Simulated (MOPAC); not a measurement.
# CH5MgNS (SMILES C[S][Mg][NH2]): PM6-D3H4

What is the adiabatic ionisation energy of CH5MgNS at PM6-D3H4? 

The calculation is run with MOPAC 23.2.5.

3 further runs of the same task are left out: 3 set aside as unsound or not needed.

## (1) Starting point

The species is CH5MgNS (9 atoms), meant as a singlet with charge 0. As SMILES, `C[S][Mg][NH2]`. All atoms were displaced at random from a relaxed shape. The run starts from this shape.

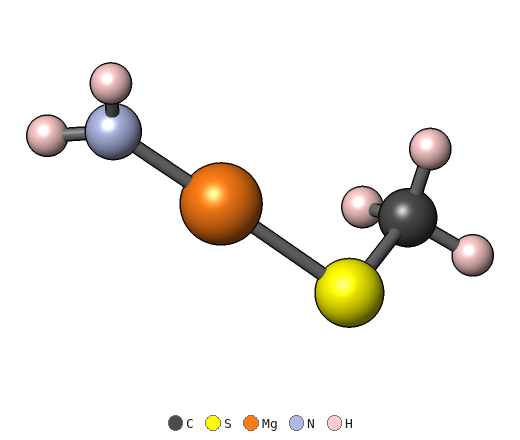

Viewed from a chosen angle; carbon dark grey, sulfur yellow, magnesium orange, nitrogen light blue, hydrogen pink.

## (2) A structure relaxation at PM6-D3H4

File mol.mop:

```
PM6-D3H4 DISP CYCLES=300 GNORM=0.02 EF MULLIK SINGLET GRADIENTS THREADS=1 AUX(PRECISION=6)
CH5MgNS optimise

C      0.433123 +1     1.305202 +1    -1.669731 +1
S      1.654887 +1     0.329774 +1    -0.668002 +1
Mg     0.332920 +1    -0.728511 +1     0.853982 +1
N     -0.752357 +1    -1.632191 +1     2.118446 +1
H     -0.257962 +1     0.662885 +1    -2.172125 +1
H     -0.109976 +1     2.032250 +1    -1.056518 +1
H      1.006777 +1     1.879018 +1    -2.416824 +1
H     -1.161266 +1    -2.556501 +1     2.007452 +1
H     -1.013984 +1    -1.292388 +1     3.007448 +1
```

Run with:

```sh
$ mopac mol.mop
```

mol.out, cut to the lines that bear on the results:

```text
MOPAC v23.2.5
PM6-D3H4 CALCULATION RESULTS
[...]
 *  GNORM      - EXIT WHEN GRADIENT NORM DROPS BELOW 0.020
[...]
           Empirical Formula: C H5 N S Mg  =     9 atoms
      MOLECULAR POINT GROUP   :   Cs
[...]
 CYCLE:     1 TIME:   0.008 TIME LEFT:  2.00D  GRAD.:    66.121 HEAT:  8.680045
[...]
 CYCLE:    43 TIME:   0.004 TIME LEFT:  2.00D  GRAD.:     0.015 HEAT:  1.770726
[...]
     SCF FIELD WAS ACHIEVED
[...]
                              SUM =          1.77073 KCAL/MOL = FINAL HEAT OF FORMATION
          TOTAL ENERGY            =       -568.39653 EV
          ELECTRONIC ENERGY       =      -1569.12808 EV
          CORE-CORE REPULSION     =       1000.73155 EV
          COSMO AREA              =        124.36 SQUARE ANGSTROMS
          COSMO VOLUME            =        106.93 CUBIC ANGSTROMS
          GRADIENT NORM           =          0.01484          =       0.00495 PER ATOM
          IONIZATION POTENTIAL    =          8.569512 EV
          HOMO LUMO ENERGIES (EV) =         -8.570  0.101
          NO. OF FILLED LEVELS    =         11
          MOLECULAR WEIGHT        =         87.4222         POINT GROUP:  Cs
[...]
                             CARTESIAN COORDINATES
   1    C        0.382506443     1.222923494    -1.551210438
   2    S        1.625132290     0.291850126    -0.608848679
   3   Mg        0.397514529    -0.679813496     0.771903561
   4    N       -0.648728145    -1.602090643     2.064544717
   5    H       -0.331662283     0.534161623    -2.048005438
   6    H       -0.148438126     1.944365116    -0.896245466
   7    H        0.950732864     1.785670087    -2.330788538
   8    H       -1.252214601    -2.345045150     1.734631125
   9    H       -1.115796930    -1.047314296     2.771073616
           Empirical Formula: C H5 N S Mg  =     9 atoms
      MOLECULAR POINT GROUP   :   Cs
[...]
              NET ATOMIC CHARGES AND DIPOLE CONTRIBUTIONS
  ATOM NO.   TYPE          CHARGE      No. of ELECS.   s-Pop       p-Pop       d-Pop
    1          C          -0.469182        4.4692     1.10630     3.36288
    2          S          -0.383345        6.3833     1.92726     4.35812     0.09796
    3         Mg           0.767151        1.2328     0.84161     0.39124
    4          N          -0.851615        5.8516     1.59059     4.26102
    5          H           0.163115        0.8369     0.83689
    6          H           0.163174        0.8368     0.83683
    7          H           0.182379        0.8176     0.81762
    8          H           0.214178        0.7858     0.78582
    9          H           0.214146        0.7859     0.78585
 DIPOLE           X         Y         Z       TOTAL
 POINT-CHG.    -1.715     0.772    -0.698     2.006
 HYBRID        -0.824     0.326    -0.289     0.932
 SUM           -2.539     1.098    -0.987     2.937
[...]
 * JOB ENDED NORMALLY *
[...]
```

Run time: 0.16 s. Hardware: 1 thread of Arm Neoverse N1, shared host.

The path in brief:

```
step  energy from the first frame kept (eV)  largest force (eV/Å)
   0                                 0.0000                1.5691
   2                                -0.1247                1.6362
   4                                -0.2149                0.9991
   6                                -0.2614                0.3701
   8                                -0.2718                0.1465
  10                                -0.2765                0.0999
  12                                -0.2774                0.0582
  14                                -0.2785                0.0681
  16                                -0.2802                0.0653
  18                                -0.2841                0.1349
  20                                -0.2915                0.2037
  22                                -0.2960                0.1383
  24                                -0.2975                0.0325
  26                                -0.2979                0.0269
  28                                -0.2981                0.0237
  30                                -0.2987                0.0625
  32                                -0.2996                0.0137
  34                                -0.2996                0.0028
  36                                -0.2996                0.0010
  38                                -0.2996                0.0009
  40                                -0.2996                0.0008
  42                                -0.2996                0.0003
```

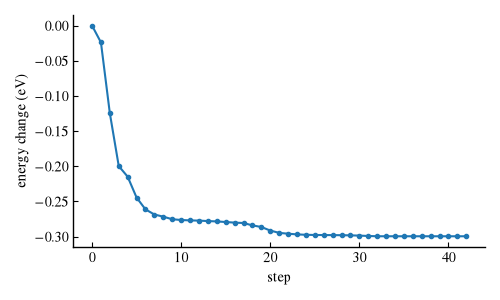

Energy along the run.

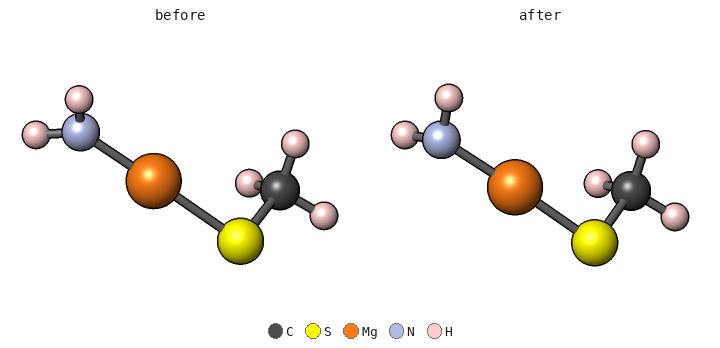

Before and after, at one scale.

After the run. Bond lengths: C1–S2 1.816 Å, S2–Mg3 2.087 Å, Mg3–N4 1.902 Å, C1–H5 1.110 Å, C1–H6 1.110 Å, C1–H7 1.117 Å, N4–H8 1.012 Å, N4–H9 1.012 Å. Some angles: C1–S2–Mg3 100.3°, S2–Mg3–N4 177.3°, S2–C1–H5 110.8°, S2–C1–H6 110.8°, S2–C1–H7 105.8°, Mg3–N4–H8 117.5°, Mg3–N4–H9 117.5°, H5–C1–H6 111.1°, H5–C1–H7 109.1°, H6–C1–H7 109.1°.

## (3) The doublet cation: a geometry optimisation at PM6-D3H4

File input.mop:

```
PM6-D3H4 DISP CHARGE=1 CYCLES=300 GNORM=0.05 AUX(PRECISION=9) THREADS=1
CH5MgNS optimise

C      0.382506 +1     1.222923 +1    -1.551210 +1
S      1.625132 +1     0.291850 +1    -0.608849 +1
Mg     0.397515 +1    -0.679813 +1     0.771904 +1
N     -0.648728 +1    -1.602091 +1     2.064545 +1
H     -0.331662 +1     0.534162 +1    -2.048005 +1
H     -0.148438 +1     1.944365 +1    -0.896245 +1
H      0.950733 +1     1.785670 +1    -2.330789 +1
H     -1.252215 +1    -2.345045 +1     1.734631 +1
H     -1.115797 +1    -1.047314 +1     2.771074 +1
```

Run with:

```sh
$ mopac input.mop
```

input.out, cut to the lines that bear on the results:

```text
MOPAC v23.2.5
PM6-D3H4 CALCULATION RESULTS
[...]
 *  GNORM      - EXIT WHEN GRADIENT NORM DROPS BELOW 0.050
[...]
           Empirical Formula: C H5 N S Mg  =     9 atoms
      MOLECULAR POINT GROUP   :   Cs
[...]
 CYCLE:     1 TIME:   0.012 TIME LEFT:  2.00D  GRAD.:    76.063 HEAT:  184.6097
[...]
 CYCLE:    42 TIME:   0.000 TIME LEFT:  2.00D  GRAD.:     0.043 HEAT:  175.3857
[...]
     SCF FIELD WAS ACHIEVED
[...]
                              SUM =        175.38567 KCAL/MOL = FINAL HEAT OF FORMATION
          TOTAL ENERGY            =       -560.85047 EV
          ELECTRONIC ENERGY       =      -1546.59681 EV
          CORE-CORE REPULSION     =        985.74634 EV
          COSMO AREA              =        126.08 SQUARE ANGSTROMS
          COSMO VOLUME            =        107.82 CUBIC ANGSTROMS
          GRADIENT NORM           =          0.04317          =       0.01439 PER ATOM
          IONIZATION POTENTIAL    =         12.722716 EV
          ALPHA SOMO LUMO (EV)    =        -12.723 -5.067
          BETA  SOMO LUMO (EV)    =        -12.732 -6.608
          NO. OF ALPHA ELECTRONS  =         11
          NO. OF BETA  ELECTRONS  =         10
          MOLECULAR WEIGHT        =         87.4222         POINT GROUP:  Cs
[...]
              NET ATOMIC CHARGES AND DIPOLE CONTRIBUTIONS
  ATOM NO.   TYPE          CHARGE      No. of ELECS.   s-Pop       p-Pop       d-Pop
    1          C          -0.500788        4.5008     1.11170     3.38909
    2          S          -0.253764        6.2538     1.92606     4.19768     0.13003
    3         Mg           0.909177        1.0908     0.84963     0.24119
    4          N          -0.248456        5.2485     1.61121     3.63724
    5          H           0.180803        0.8192     0.81920
    6          H           0.180393        0.8196     0.81961
    7          H           0.213354        0.7866     0.78665
    8          H           0.259631        0.7404     0.74037
    9          H           0.259651        0.7403     0.74035
 DIPOLE           X         Y         Z       TOTAL
 POINT-CHG.    -5.369    -4.095     5.857     8.939
 HYBRID        -0.598    -0.273     0.431     0.786
 SUM           -5.967    -4.368     6.287     9.707
[...]
                    (S**2)  =    0.764116
[...]
 * JOB ENDED NORMALLY *
[...]
```

Wall time 0.2 s (1 thread of Arm Neoverse N1, shared host).

Steps, from the record of the run:

```
step  energy from the first frame kept (eV)  largest force (eV/Å)
   0                                 0.0000                2.5090
   2                                -0.2621                1.5329
   4                                -0.3705                0.7304
   6                                -0.3895                0.1647
   8                                -0.3918                0.0967
  10                                -0.3925                0.0393
  12                                -0.3928                0.0303
  14                                -0.3932                0.0276
  16                                -0.3938                0.0486
  18                                -0.3956                0.1078
  20                                -0.3972                0.0614
  22                                -0.3981                0.0474
  24                                -0.3985                0.0224
  26                                -0.3989                0.0368
  28                                -0.3997                0.0374
  30                                -0.3999                0.0087
  32                                -0.3999                0.0099
  34                                -0.3998                0.0280
  36                                -0.4000                0.0054
  38                                -0.4000                0.0033
  40                                -0.4000                0.0011
  41                                -0.4000                0.0009
```

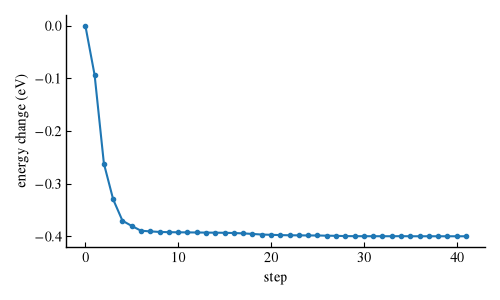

Energy along the run.

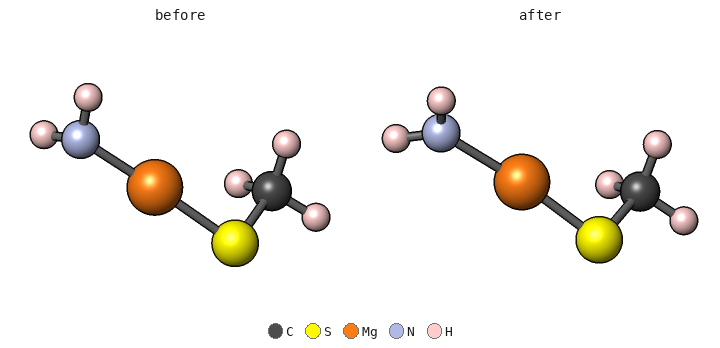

Before and after, at one scale.

After the run. Bond lengths: C1–S2 1.811 Å, S2–Mg3 2.044 Å, Mg3–N4 2.052 Å, C1–H5 1.111 Å, C1–H6 1.111 Å, C1–H7 1.126 Å, N4–H8 1.024 Å, N4–H9 1.024 Å. Some angles: C1–S2–Mg3 101.6°, S2–Mg3–N4 172.7°, S2–C1–H5 112.0°, S2–C1–H6 112.1°, S2–C1–H7 105.2°, Mg3–N4–H8 123.5°, Mg3–N4–H9 123.5°, H5–C1–H6 111.4°, H5–C1–H7 107.9°, H6–C1–H7 107.9°.

## (4) Results

At PM6-D3H4:

```
                                                               quantity           value
                               run 1, PM6-D3H4: total energy at the end    -20.88819 Eh
                                         run 1, PM6-D3H4: dipole moment          2.94 D
                                           run 1, PM6-D3H4: HOMO energy        -8.57 eV
                                           run 1, PM6-D3H4: LUMO energy         0.10 eV
                                         run 1, PM6-D3H4: HOMO–LUMO gap         8.67 eV
                                     run 1, PM6-D3H4: dispersion energy    -2.15 kJ/mol
                                     run 1, PM6-D3H4: heat of formation    1.8 kcal/mol
                                doublet cation: total energy at the end    -20.61087 Eh
                             doublet cation: HOMO energy (over α and β)       -12.72 eV
                             doublet cation: LUMO energy (over α and β)        -6.61 eV
                                      doublet cation: dispersion energy    -2.19 kJ/mol
                                      doublet cation: heat of formation  175.4 kcal/mol
                                                   doublet cation: ⟨S²⟩           0.764
adiabatic ionisation energy (to the doublet cation, no zero-point term)        7.529 eV
```

In words: The adiabatic ionisation energy (to the doublet cation, no zero-point term) is 7.53 eV (726 kJ/mol). The optimisation (run 1, PM6-D3H4) took 42 steps and changed the energy by -0.300 eV. Mulliken charges (run 1, PM6-D3H4) run from -1.05 on N4 to +1.09 on Mg3. The optimisation (doublet cation) took 41 steps and changed the energy by -0.400 eV.
